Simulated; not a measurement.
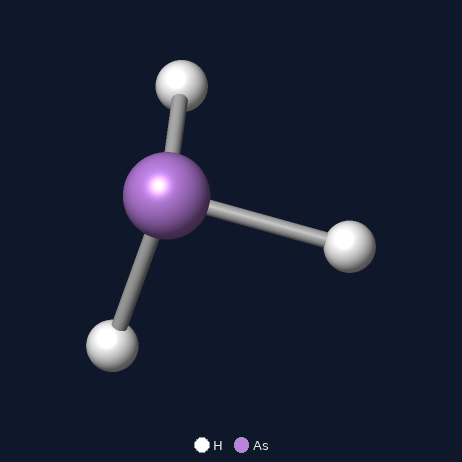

Harmonic vibrations computed with RKS PBE0-D4/def2-TZVP at a stationary point of the same level.

How many imaginary frequencies does it have?

Answer. A minimum: no imaginary frequency, and the lowest mode lies at 921 cm⁻¹.

List the wavenumbers.

Answer. 6 modes: 921, 1018, 1018, 2215, 2229, 2229 cm⁻¹.

Cost: a run of the PBE0-D4/def2-TZVP vibrational analysis behind this (4 atoms in its input) took 2.7 s on 8 threads of Intel Xeon 6975P-C. The host was shared, so the time is rough. The program was a development build.
